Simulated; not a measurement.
# AlBrH$_{5}$P: what the fields show

```json
{"atom": "Al", "x (Å)": "-0.9679", "y (Å)": "-0.6538", "z (Å)": "-0.2484"}
{"atom": "Br", "x (Å)": "1.0122", "y (Å)": "0.3364", "z (Å)": "-1.9894"}
{"atom": "H", "x (Å)": "-0.6867", "y (Å)": "-2.1788", "z (Å)": "-0.5873"}
{"atom": "H", "x (Å)": "-2.1571", "y (Å)": "0.1326", "z (Å)": "-0.9462"}
{"atom": "H", "x (Å)": "1.7176", "y (Å)": "0.9465", "z (Å)": "-0.9125"}
{"atom": "P", "x (Å)": "-0.1612", "y (Å)": "0.1761", "z (Å)": "1.7925"}
{"atom": "H", "x (Å)": "0.0652", "y (Å)": "1.4946", "z (Å)": "1.3103"}
{"atom": "H", "x (Å)": "1.1779", "y (Å)": "-0.2534", "z (Å)": "1.5810"}
```

The product side of a reaction path; geometry: PBE0-D4/def2-TZVP.

Level of theory: RKS PBE0-D4/def2-TZVPP.

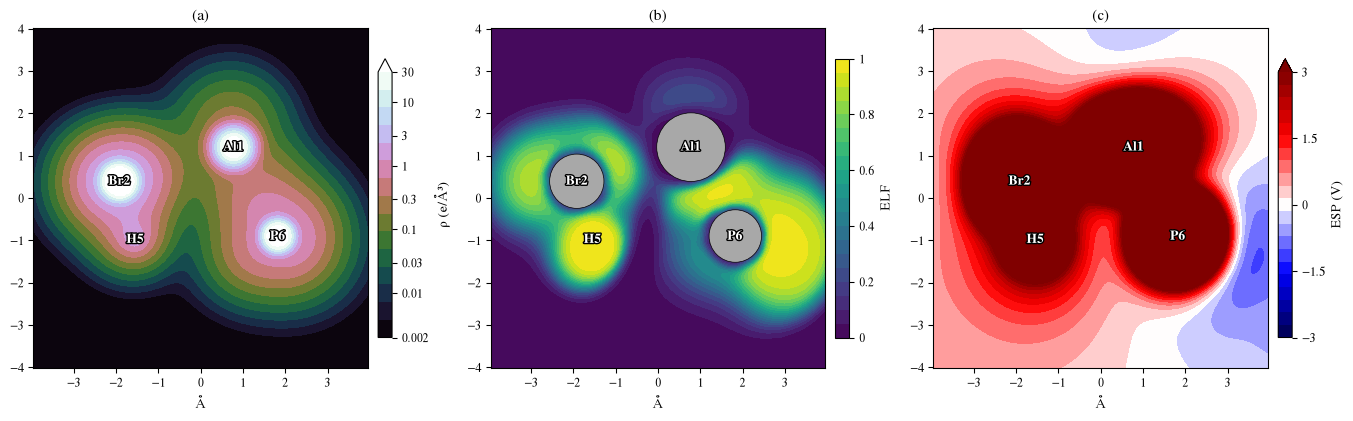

Figure 1. (a) total electron density; (b) electron localisation function; (c) molecular electrostatic potential on the plane of atoms Br2, Al1 and P6. Grey discs cover the atomic cores in the ELF map.

Question: Interpret the plot.

Answer: The plane passes through Al, Br, H and P nuclei. Al–P (2.35 Å): ρ at the midpoint is about 0.57 e/Å³; the ELF peaks at about 0.95 between the atoms: a covalent bond. Al–Br (2.82 Å): ρ at the midpoint is about 0.23 e/Å³, with its minimum of 0.14 e/Å³ about 1.0 Å from Al; the ELF peaks at about 0.85 in the valence shell of Br, 1.1 Å from its nucleus, and is about 0.70 at the midpoint. Br–H (1.42 Å): the density is about 1.6 e/Å³ at the midpoint; the ELF climbs to about 1 towards the hydrogen, as it does in any bond to H. The ELF also peaks beside P6 and Br2, away from the bonds: lone-pair regions. In this plane, outside the dense part of the molecule, the potential is most negative (−1.0 V) near P6.

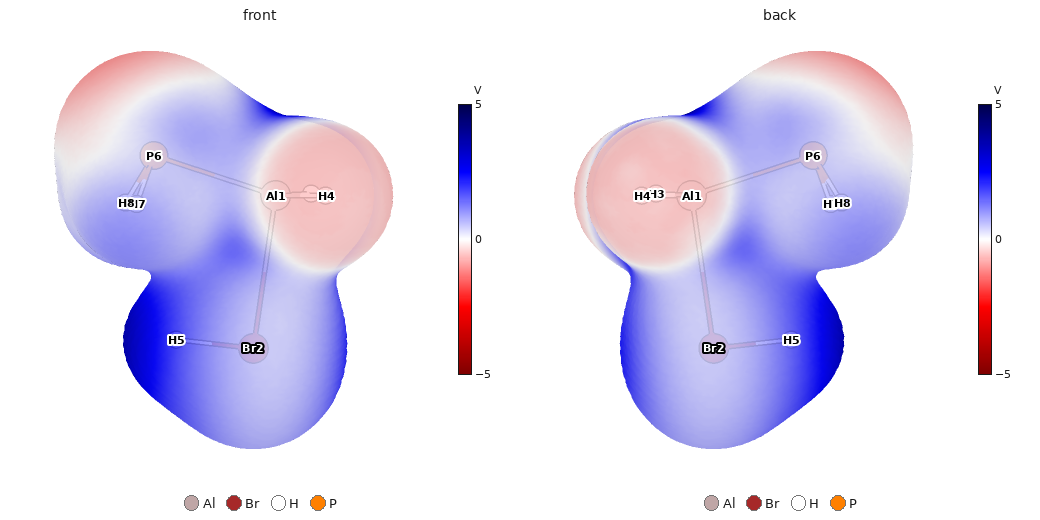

Figure 2. The molecular electrostatic potential painted on the density surface at 0.004 e/bohr³, seen from the front and from behind; the colour scale runs from red (negative) to blue (positive).

Question: Which sites attract a positive test charge, and which a negative one?

Answer: A positive charge is drawn to the negative regions and a negative charge to the positive ones. The most negative region (about −1.0 V, or −23 kcal/mol for a unit charge) lies over P6, the most positive (about +3.8 V, or +88 kcal/mol for a unit charge) over Al1.

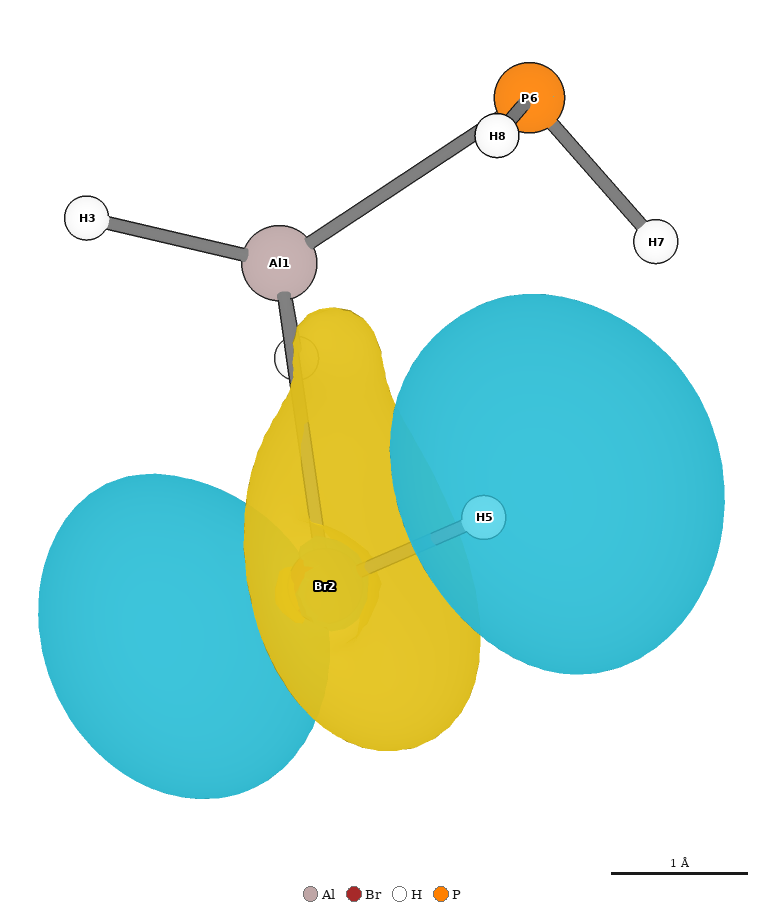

Figure 3. The LUMO at ±0.1 Å⁻³ᐟ² (yellow and cyan are the two phases), seen at an oblique angle.

Question: Where does this orbital lie, and at what energy?

Answer: Its weight (Hirshfeld) is mainly on Br2 (about 50 %) and H5 (about 35 %). Its energy is −1.15 eV.

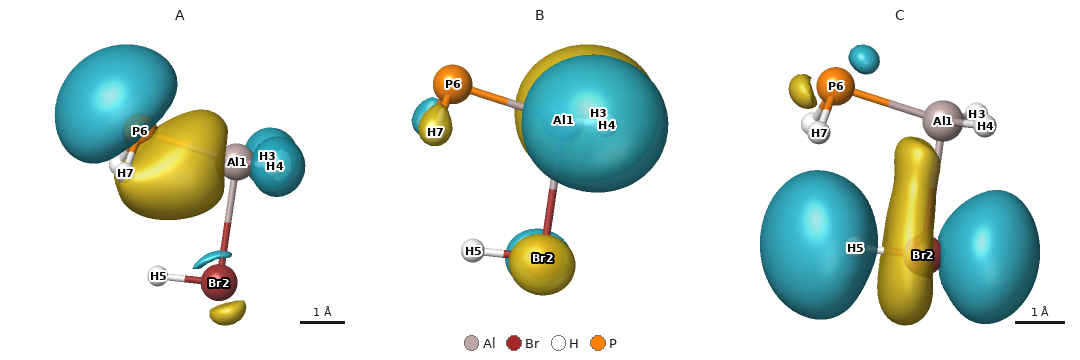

Figure 4. Three frontier orbitals at ±0.08 Å⁻³ᐟ² (yellow and cyan are the two phases), in no order.

Question: Which picture is the HOMO−1, the HOMO and the LUMO?

Answer: B is the HOMO−1 (−8.17 eV). Its weight (Hirshfeld) is mainly on Al1 (about 35 %), H3 (about 30 %) and H4 (about 30 %). A is the HOMO (−6.97 eV). Its weight (Hirshfeld) is mainly on P6 (about 70 %) and Al1 (about 15 %); largely a lone pair of P6. C is the LUMO (−1.15 eV). By Hirshfeld shares it lies mainly on Br2 (about 50 %) and H5 (about 35 %).

Question: What is the HOMO–LUMO gap?

Answer: 5.82 eV between the orbital energies.

The PBE0-D4/def2-TZVPP run behind this (8 atoms in its input) took 5.5 s of wall time on 4 threads of Intel Xeon at 2.5 GHz. Launch command: `dft run in.yaml --threads 4 --pin off --events-out ev --progress --plain --max-ram 9574MiB`. The host was shared, and the program was a development build.
